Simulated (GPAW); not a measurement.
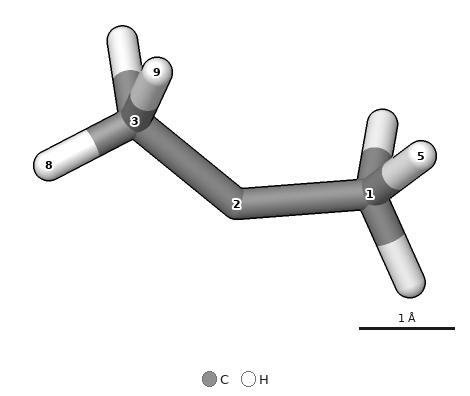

The structure as given in the input (stick view, seen at a tilt; atoms are numbered from 1 in the order of the input). Bond lengths as drawn: C–C 1.45 to 1.46 Å and C–H 1.04 to 1.16 Å.

**C$_{3}$H$_{6}$: property calculation**

- system: C$_{3}$H$_{6}$, multiplicity 3
- method: vdW-DF/plane waves, UKS, scalar-relativistic datasets (GPAW 26.7.0)

The atoms were displaced at random from an optimised geometry.

## Input file (c3h6.py)
```python
import numpy as np
from ase import Atoms
from ase.units import Debye
from gpaw import GPAW, PW

system = Atoms(['C', 'C', 'C', 'H', 'H', 'H', 'H', 'H', 'H'],
    positions=[[ -0.688439,   0.750039,  -0.908814],
               [ -0.209667,  -0.476750,  -0.294714],
               [  0.639805,  -0.859604,   0.829518],
               [ -1.325416,   0.555587,  -1.745662],
               [  0.122027,   1.375009,  -1.204909],
               [ -1.236333,   1.332839,  -0.143119],
               [  0.197011,  -0.423434,   1.812718],
               [  0.794350,  -1.881752,   0.933224],
               [  1.649319,  -0.418886,   0.743235]])
system.set_cell([16.0, 16.0, 16.0])
system.center()
system.pbc = True
system.set_initial_magnetic_moments([2.0, 0.0, 0.0, 0.0, 0.0, 0.0, 0.0, 0.0, 0.0])

dft = GPAW(mode={'name': 'pw', 'ecut': 340},
           convergence={'energy': 1e-06, 'eigenstates': 1e-10},
           symmetry='off',
           maxiter=80,
           occupations={'name': 'fermi-dirac', 'width': 0.0, 'fixmagmom': True},
           xc={'name': 'vdW-DF', 'backend': 'libvdwxc'},
           txt='-')
system.calc = dft

energy = system.get_potential_energy()
print(f'Energy: {energy:.5f} eV')
forces = system.get_forces()
print('Forces (eV/Ang)')
for symbol, f in zip(system.symbols, forces):
    print(f'{symbol:2} {f[0]:9.4f} {f[1]:9.4f} {f[2]:9.4f}')
dipole = system.get_dipole_moment() / Debye
print(f'Dipole = {np.linalg.norm(dipole):.3f} D')
print('Moments:', system.get_magnetic_moments().round(3))
```

Launched with:
```bash
python c3h6.py
```

## Log
```
__  _  _
 | _ |_)|_||  |
 |__||  | ||/\| - 26.7.0

units:  Angstrom and eV
cores:  1
OpenMP: False

Versions:
  Python: 3.12.14
  ASE:    3.29.0
  Numpy:  2.5.5
  Scipy:  1.18.1
  Libxc:  7.0.0

        _gpaw.cpython-312-x86_64-linux-gnu.so

Input parameters:
  mode=PW(ecut=340),
  convergence={'energy': 1e-06, 'eigenstates': 1e-10},
  maxiter=80,
  occupations=Occupations(name='fermi-dirac', width=0.0, fixmagmom=True),
  symmetry=Symmetry(point_group=False, time_reversal=False),
  xc=XC(name='vdW-DF', backend='libvdwxc')

Diagonalizing LCAO Hamiltonian
Converting LCAO to pw mode
           .--------------------------------------.
          /|                                      |
         / |                                      |
        /  |                                      |
       /   |                                      |
      /    |                                      |
     /     |                                      |
    /      |                                      |
   /       |                                      |
  /        |                                      |
 *         |                                      |
 |         |                                      |
 |         |                                      |
 |         |             H                        |
 |         |           H  C  H                    |
 |         |              H                       |
 |         |            C H                       |
 |         |          H                           |
 |         |                                      |
 |         |                                      |
 |         .--------------------------------------.
 |        /                                      /
 |       /                                      /
 |      /                                      /
 |     /                                      /
 |    /                                      /
 |   /                                      /
 |  /                                      /
 | /                                      /
 |/                                      /
 *--------------------------------------*

Atoms  # Å, Bohr magnetons
|   | symbol |        x |        y |        z |    initial magnetic moments |
|---|--------|----------|----------|----------|-----------------------------|
| 0 |      C | 7.149610 | 9.003410 | 7.057658 | ( 0.0000,  0.0000,  2.0000) |
| 1 |      C | 7.628382 | 7.776622 | 7.671758 | ( 0.0000,  0.0000,  0.0000) |
| 2 |      C | 8.477854 | 7.393768 | 8.795990 | ( 0.0000,  0.0000,  0.0000) |
| 3 |      H | 6.512633 | 8.808958 | 6.220810 | ( 0.0000,  0.0000,  0.0000) |
| 4 |      H | 7.960076 | 9.628381 | 6.761563 | ( 0.0000,  0.0000,  0.0000) |
| 5 |      H | 6.601716 | 9.586210 | 7.823353 | ( 0.0000,  0.0000,  0.0000) |
| 6 |      H | 8.035060 | 7.829937 | 9.779190 | ( 0.0000,  0.0000,  0.0000) |
| 7 |      H | 8.632399 | 6.371619 | 8.899696 | ( 0.0000,  0.0000,  0.0000) |
| 8 |      H | 9.487367 | 7.834486 | 8.709707 | ( 0.0000,  0.0000,  0.0000) |

Unit cell  # Å
| periodic |         x |         y |         z |   lengths |    angles |
|----------|-----------|-----------|-----------|-----------|-----------|
|      yes | 16.000000 |  0.000000 |  0.000000 | 16.000000 | 90.000000 |
|      yes |  0.000000 | 16.000000 |  0.000000 | 16.000000 | 90.000000 |
|      yes |  0.000000 |  0.000000 | 16.000000 | 16.000000 | 90.000000 |

Number of symmetries: 1
Symmetry operations  # r_c * U_cc + t_c -> r_c
|   | kind |            matrix            |
|---|------|------------------------------|
| 0 |  E   |  1, 0, 0,  0, 1, 0,  0, 0, 1 |

BZ-sampling:
  Number of BZ points: 1
  Number of IBZ points: 1

  Monkhorst-Pack size: [1, 1, 1]
  Monkhorst-Pack shift: [0, 0, 0]

K-points  # in reciprocal-cell coordinates
|   |                                coordinates |     weight |
|---|--------------------------------------------|------------|
| 0 | (  0.00000000,   0.00000000,   0.00000000) | 1.00000000 |

Plane wave coefficients: 29039
Cutoff: 340.0 eV

Spin-components: 2 (collinear spins)
Bands:           16
Projectors:      33
Spin-degeneracy: 1
Datatype:        float64

  Storage: CPU
  Wave functions: 14_867_968 bytes (14_867_968 per core)
  Projectors: 12_080_224 bytes (12_080_224 per core)

Parallelization:
  kpt:    1
  domain: 1
  band:   1

Density:
  Valence electrons: 18.0
  Components: 2
  Grid points: [70 70 70]
  Charge: 0.0  # |e|

Potential:
  Grid points: [70 70 70]

species:
  C:
    name:    Carbon
    Z:       6.0
    valence: 4
    core:    2
    charge:  0.0  # [|e|]
    file:    C.revPBE.gz
    compensation charges:
      type: gauss
      rc: 0.20  # [Å]
      lmax: 2
    cutoffs:
      filter: 1.14  # [Å]
      core: 1.14  # [Å]
    projectors
    | kind |    occ | energy [eV] | rcut [Å] |
    |------|--------|-------------|----------|
    |   2s |  2.000 |     -13.783 |    0.635 |
    |   2p |  2.000 |      -5.237 |    0.635 |
    |    s |        |      13.429 |    0.635 |
    |    p |        |      21.974 |    0.635 |
    |    d |        |       0.000 |    0.635 |

    Using partial waves for C as LCAO basis

  H:
    name:    Hydrogen
    Z:       1.0
    valence: 1
    core:    0
    charge:  0.0  # [|e|]
    file:    H.revPBE.gz
    compensation charges:
      type: gauss
      rc: 0.15  # [Å]
      lmax: 2
    cutoffs:
      filter: 0.85  # [Å]
      core: 0.53  # [Å]
    projectors
    | kind |    occ | energy [eV] | rcut [Å] |
    |------|--------|-------------|----------|
    |   1s |  1.000 |      -6.547 |    0.476 |
    |    s |        |      20.664 |    0.476 |
    |    p |        |       0.000 |    0.476 |

    Using partial waves for H as LCAO basis

Reference energy: -3162.700267  # eV

eigensolver:
  PPCG
  Converge bands: occupied
  niter=2

density mixing:
  MSR1-Mixer
  Pratt-step length: 0.05
  Maximum mixing coefficient: 0.75
  Old densities: 10
  SVD Regularization: 0.005
  Good broyden scale: 1.0
  Trust region scale: 1.0
  Backstep threshold: 4.0
  History deletion threshold: 6.0
  Fourier metric: weight=20.0, sigma=0.015

occupation numbers:
  Fixed magnetic moment: 2.000
  # Zero width

poisson solver:
  ecut: 2720.0  # eV

xc functional:
  name: vdW-DF with libvdwxc
  Mode: serial
  Semilocal: GGA_X_PBE_R+LDA_C_PW with 2 nearest neighbor stencil
  Local blocksize: 140 x 140 x 140
  PAW datasets: revPBE

Initialization done in: 8.998 s

convergence criteria:
- Maximum [total energy] change in last 3 cyles: 1e-06 eV / valence electron
- Maximum integral of absolute [eigenst]ate change: 1e-10 eV^2 / valence electron
- Maximum integral of absolute [dens]ity change: 0.0001 electrons / valence electron
maximum number of iterations: 80

SCF iterations
|iter     |     time |      energy | eigst |  dens |  magmom |
|---------|----------|-------------|-------|-------|---------|
|iter:   1| 00:00:10 |  -61.591922 | +0.74 |       |  +1.9960|
|iter:   2| 00:00:18 |  -60.983631 | -1.00 | -0.36 |  +1.9962|
|iter:   3| 00:00:26 |  -58.685665 | -0.51 | -0.39 |  +1.9990|
|iter:   4| 00:00:34 |  -58.783059 | -1.42 | -1.01 |  +1.9996|
|iter:   5| 00:00:43 |  -58.825999 | -2.25 | -1.33 |  +1.9999|
|iter:   6| 00:00:51 |  -58.840567 | -2.82 | -1.70 |  +2.0000|
|iter:   7| 00:00:59 |  -58.843656 | -3.28 | -2.10 |  +2.0000|
|iter:   8| 00:01:07 |  -58.843777 | -4.55 | -2.71 |  +2.0000|
|iter:   9| 00:01:15 |  -58.843801 | -5.29 | -3.05 |  +2.0000|
|iter:  10| 00:01:24 |  -58.843807 | -6.05 | -3.46 |  +2.0000|
|iter:  11| 00:01:33 |  -58.843808c| -6.91 | -3.88 |  +2.0000|
|iter:  12| 00:01:41 |  -58.843808c| -7.89 | -4.39c|  +2.0000|
|iter:  13| 00:01:50 |  -58.843808c| -9.05 | -5.02c|  +2.0000|
|iter:  14| 00:01:58 |  -58.843808c| -9.96 | -5.48c|  +2.0000|
|iter:  15| 00:02:05 |  -58.843808c|-10.28c| -5.90c|  +2.0000|

Converged in 15 steps
SCF loop duration: 116.396 s (7.760 s/step)
Energy contributions relative to reference atoms: (reference = -3162.700267)

Energy contributions:
  Kinetic:          46.353844
  Coulomb:         -47.769086
  Zero:              0.057409
  External:          0.000000
  Xc:              -57.485975
  Entropy:           0.000000
  Spinorbit:         0.000000
  ----------------------------
  Free energy:     -58.843808
  Extrapolated:    -58.843808

dipole moment: (0.059371, 0.119627, 0.050784)  # |e|*Ang

Total magnetic moment: (0.000000, 0.000000, 2.000000)

Local magnetic moments
|        x |        y |         z |
|----------|----------|-----------|
| 0.000000 | 0.000000 | -0.004170 |  # C    0
| 0.000000 | 0.000000 |  0.583185 |  # C    1
| 0.000000 | 0.000000 | -0.007128 |  # C    2
| 0.000000 | 0.000000 |  0.013799 |  # H    3
| 0.000000 | 0.000000 |  0.024758 |  # H    4
| 0.000000 | 0.000000 |  0.026369 |  # H    5
| 0.000000 | 0.000000 |  0.028485 |  # H    6
| 0.000000 | 0.000000 |  0.012726 |  # H    7
| 0.000000 | 0.000000 |  0.026668 |  # H    8

Fermi levels: -1.286, -3.285
Eigenvalues  # (at kpt = [0.000, 0.000, 0.000])
| band index |      eig [eV] | occ [0-1] |      eig [eV] | occ [0-1] |
|------------|---------------|-----------|---------------|-----------|
|          0 |       -19.690 |     1.000 |       -19.007 |     1.000 |
|          1 |       -17.735 |     1.000 |       -17.604 |     1.000 |
|          2 |       -13.477 |     1.000 |       -12.537 |     1.000 |
|          3 |       -11.022 |     1.000 |       -10.628 |     1.000 |
|          4 |       -10.746 |     1.000 |       -10.312 |     1.000 |
|          5 |       -10.344 |     1.000 |       -10.081 |     1.000 |
|          6 |        -9.751 |     1.000 |        -9.571 |     1.000 |
|          7 |        -9.577 |     1.000 |        -9.354 |     1.000 |
|          8 |        -5.069 |     1.000 |        -2.511 |     0.000 |
|          9 |        -4.060 |     1.000 |        -1.640 |     0.000 |
|         10 |        -0.932 |     0.000 |        -0.781 |     0.000 |
|         11 |        -0.348 |     0.000 |        -0.309 |     0.000 |
|         12 |        -0.130 |     0.000 |        -0.100 |     0.000 |
|         13 |        -0.113 |     0.000 |        -0.071 |     0.000 |
|         14 |        -0.050 |     0.000 |        -0.002 |     0.000 |
|         15 |         0.204 |     0.000 |         0.219 |     0.000 |

Gap: 0.708 eV
Transition (v -> c):
  (s=1, k=0, n=9, [0.00, 0.00, 0.00]) -> (s=0, k=0, n=10, [0.00, 0.00, 0.00])
No difference between direct/indirect transitions
Energy: -58.84381 eV

Forces  # eV/Ang
|        x |        y |        z |
|----------|----------|----------|
| -0.21971 | -0.38833 |  1.57580 |  # C    0
|  0.00922 | -1.16801 | -0.29330 |  # C    1
| -0.79048 |  3.04038 |  0.79254 |  # C    2
| -0.76993 | -0.10023 | -0.94664 |  # H    3
|  1.25872 |  1.00231 | -0.71107 |  # H    4
| -0.46205 |  0.31495 |  0.06483 |  # H    5
|  0.46993 | -0.59602 | -0.72172 |  # H    6
|  0.04157 | -2.44537 |  0.28190 |  # H    7
|  0.41331 |  0.28437 | -0.02294 |  # H    8

Force computation time: 1.933  # s
Forces (eV/Ang)
C    -0.2197   -0.3883    1.5758
C     0.0092   -1.1680   -0.2933
C    -0.7905    3.0404    0.7925
H    -0.7699   -0.1002   -0.9466
H     1.2587    1.0023   -0.7111
H    -0.4620    0.3150    0.0648
H     0.4699   -0.5960   -0.7217
H     0.0416   -2.4454    0.2819
H     0.4133    0.2844   -0.0229
Dipole = 0.686 D
Moments: [-0.004  0.583 -0.007  0.014  0.025  0.026  0.028  0.013  0.027]
```

## Summary

- outcome: converged
- energy relative to the program's reference atoms: −58.8438 eV
- largest force: 3.240 eV/Å
- dipole moment: 0.69 D
- hardware: 1 thread of Intel Xeon (Sapphire Rapids), 64 GiB of memory available, shared host
- wall time: 2.1 min
- peak memory: 1.9 GiB

Settings chosen away from the usual ones: conv set to {"energy": 1e-06, "eigenstates": 1e-10}; vacuum set to 6.0 (from 4.0).
